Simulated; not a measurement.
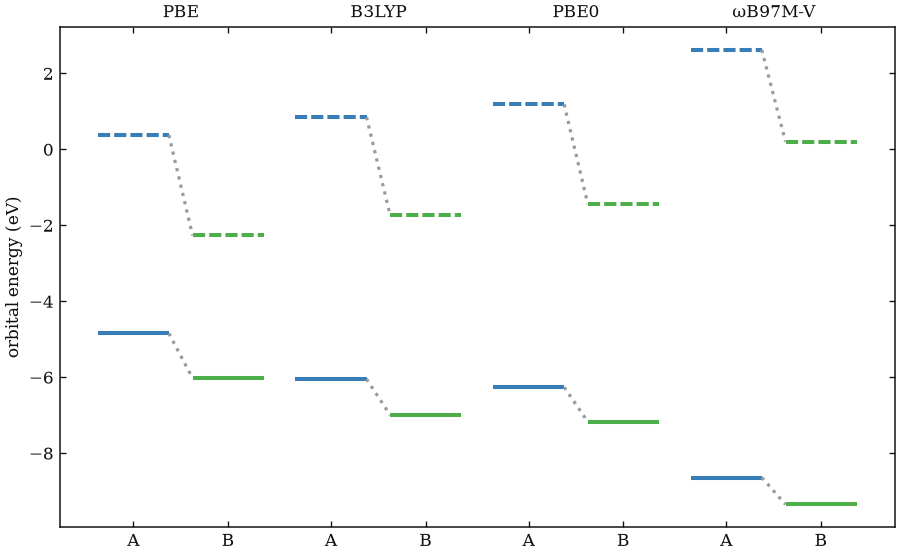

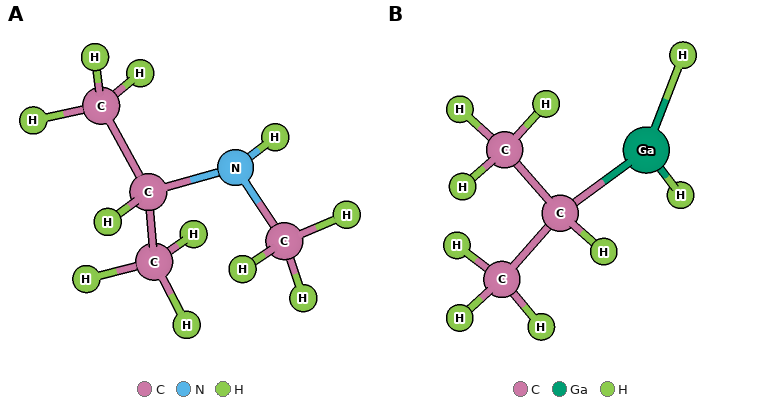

One change: A, C₄H₁₁N (SMILES CNC(C)C), becomes B, C₃H₉Ga (SMILES C[CH](C)[GaH2]). CH₄N (bound through N) on C is replaced by GaH₂. HOMO (solid) and LUMO (dashed) computed in def2-TZVPP at PBE0-D4/def2-TZVP geometries, both minima by their frequencies, gas phase. Empty levels above zero depend strongly on the basis.

Question: What does the change do to HOMO and LUMO?

Answer: PBE: the HOMO falls by 1.18 eV, the LUMO falls by 2.64 eV, and the separation goes from 5.22 to 3.76 eV. B3LYP: the HOMO falls by 0.95 eV, the LUMO falls by 2.59 eV, and the separation goes from 6.89 to 5.26 eV. PBE0: the HOMO falls by 0.91 eV, the LUMO falls by 2.63 eV, and the separation goes from 7.45 to 5.73 eV. ωB97M-V: the HOMO falls by 0.71 eV, the LUMO falls by 2.42 eV, and the separation goes from 11.26 to 9.55 eV.

Question: Do the functionals agree on the effect?

Answer: They agree on the direction for both levels; the HOMO shift lies between −1.18 and −0.71 eV and the LUMO shift between −2.64 and −2.42 eV, while the separations themselves differ by up to 6.0 eV between functionals.

Caveats: one conformer of each flexible molecule.
